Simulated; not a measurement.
```sh
dft run in.yaml --threads 2 --pin off --events-out ev --progress --plain --max-ram 4352MiB
```

```yaml
crystal:
  periodic: [false, false, false]
  atoms:
    - {symbol: O, position_ang: [-1.550618, -1.168901, -0.035752]}
    - {symbol: Si, position_ang: [0.442291, 0.355536, 1.071699]}
    - {symbol: O, position_ang: [-0.796629, 0.069968, -0.283540]}
    - {symbol: H, position_ang: [-0.322811, -0.125626, -1.097069]}
    - {symbol: H, position_ang: [1.092559, 1.460023, 0.186306]}
    - {symbol: H, position_ang: [1.426784, -0.712608, 0.551222]}
basis:
  gaussian: {orbitals: "def2-TZVPPD.json"}
total_charge: -1
hamiltonian: {xc: pbe, dispersion: d4}
```

Describe the molecule in this file.

Formula H₃O₂Si⁻. This geometry has C1 symmetry. Coordination: 1 Si trigonal pyramidal; 1 O trigonal pyramidal.

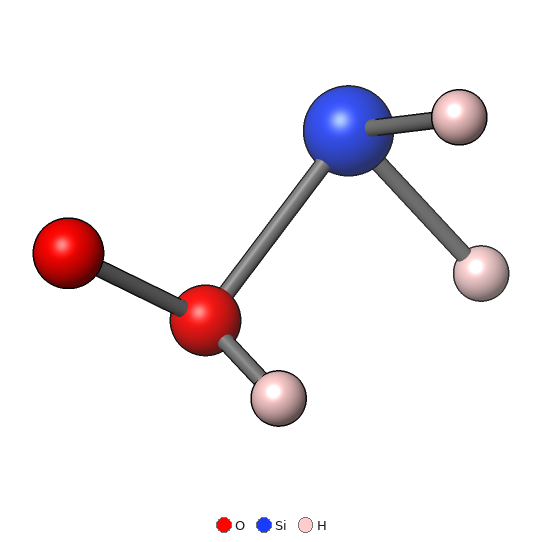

Timing: the PBE-D4/def2-TZVPPD run behind this (6 atoms in its input) took 1.4 s of wall time on 2 threads of Arm Neoverse V2. The host was shared, and the program was a development build.
